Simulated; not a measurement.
# VPtSe2: what a guessed cell relaxes into

Aim: relax a trial structure of VPtSe2 and see where it ends.

Computed with an electronic-structure code (DFT PBE, scalar-relativistic, plane waves, PAW, unless a step's input says otherwise).

## 1. Starting point

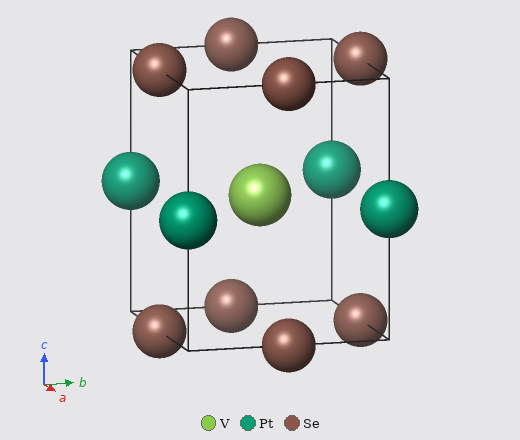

Start, viewed slightly off an axis; vanadium green, platinum teal, selenium brown. Atoms on the faces are drawn again on the opposite ones.

Coordinates:

```
V Pt Se
1.0
     4.12621    0.00000    0.00000
     0.00000    4.12621    0.00000
     0.00000    0.00000    5.26047
V Pt Se
1 1 2
Direct
  0.50000 0.50000 0.50000
  0.00000 0.00000 0.50000
  0.00000 0.50000 0.00000
  0.50000 0.00000 0.00000
```

Recipe of the guess: random cell by space group and Wyckoff sites (P4/mmm, No. 123). The dimensions are guesses.

## 2. A first look at the guess

input.yaml reads:

```yaml
crystal:
  lattice:
    - [4.12621179, 0.0, 0.0]
    - [0.0, 4.12621179, 0.0]
    - [0.0, 0.0, 5.26047069]
  atoms:
    - { symbol: V, position: [0.5, 0.5, 0.5], spin: 2.0 }
    - { symbol: Pt, position: [0.0, 0.0, 0.5] }
    - { symbol: Se, position: [0.0, 0.5, 0.0] }
    - { symbol: Se, position: [0.5, 0.0, 0.0] }
basis:
  ecutwfc: 420
kpoints:
  mp_grid: { grid: [4, 4, 4] }
hamiltonian:
  xc: pbe
scf:
  occupations: { method: gaussian, width: 0.1 }
  lower_state_search: "off"
output:
  forces: true
  stress: true
  eigenvalues: true
  populations: true
magnetization:
  spin_polarized: true
```

Run with:

```sh
$ dft run input.yaml --threads 1 --pin off --max-ram 2560MiB --backend cpu --events-out ev --progress --plain --runs-dir out
```

What it wrote (excerpt; [...] marks lines left out):

```text
Warning: RAYON_NUM_THREADS=1 ignored (pool sized by the plan → 1); use --threads N
[...]
Pseudopotentials: kind: paw
Pseudopotential: V, paw, valence charge 13, recommended cutoff 420 eV (normal), V.paw
Pseudopotential: Pt, paw, valence charge 18, recommended cutoff 420 eV (normal), Pt.paw
Pseudopotential: Se, paw, valence charge 16, recommended cutoff 420 eV (normal), Se.paw
Functional definition: PBE
[...]
Crystal: 4 atoms, lattice volume = 89.563 Å³
Basis set: ecut = 420 eV, 1769 PW (Γ), exchange–correlation on 60×60×72 points (8 copies of the dense FFT grid, shifted against one another)
Bands: 39, of which v1, the nominal top of the filled ones, is band 32 counted from 1 (31 counted from 0)
Symmetry: 16 space group operations
[...]
Fermi energy:    10.725032 eV
[...]
--- Forces (eV/Å), atoms counted from 1 ---
  atom   1  V      0.00000000    -0.00000000    -0.00000000
  atom   2  Pt     0.00000000     0.00000000     0.00000000
  atom   3  Se    -0.00000000     0.00000000     0.00000000
  atom   4  Se    -0.00000000    -0.00000000     0.00000000
[...]
--- Stress (GPa, compression-positive) ---
      -11.970221      -0.000000       0.000000
       -0.000000     -11.970221       0.000000
        0.000000       0.000000     -12.201338
  P = ⅓ Tr σ = -12.0473 GPa (-120.473 kbar)
--- Band table (eV; the first three rows and the last of 36) ---
[...]
--- Löwdin populations: 4 sites ---
  site symbol       q [e]    m [muB]
     0      V     12.3025     2.9850
     1     Pt     18.2046     0.0040
     2     Se     16.1188    -0.0190
     3     Se     16.1188    -0.0190
  spilling = 0.004053 (of n_electrons = 63.000000)
```

It took 33 s on 1 thread of Intel Xeon at 2.50GHz (Skylake/Cascade Lake), shared host; peak memory 0.45 GiB.

Site by site:

| atom | moment in the atom's sphere (μB) | Löwdin electrons |
| --- | --- | --- |
| V1 | 2.58 | 12.30 |
| Pt2 | 0.04 | 18.20 |
| Se3 | -0.01 | 16.12 |
| Se4 | -0.01 | 16.12 |

The Löwdin counts miss 0.26 of the 63 electrons, which the atomic orbitals do not span, so they are no charges.

The probe gives pressure -12.0 GPa, largest force 0.00 eV/Å, gap on this mesh none (metal). A guess like this is first relaxed loosely on the coarse mesh.

(Part 1 of 3 ends here.)
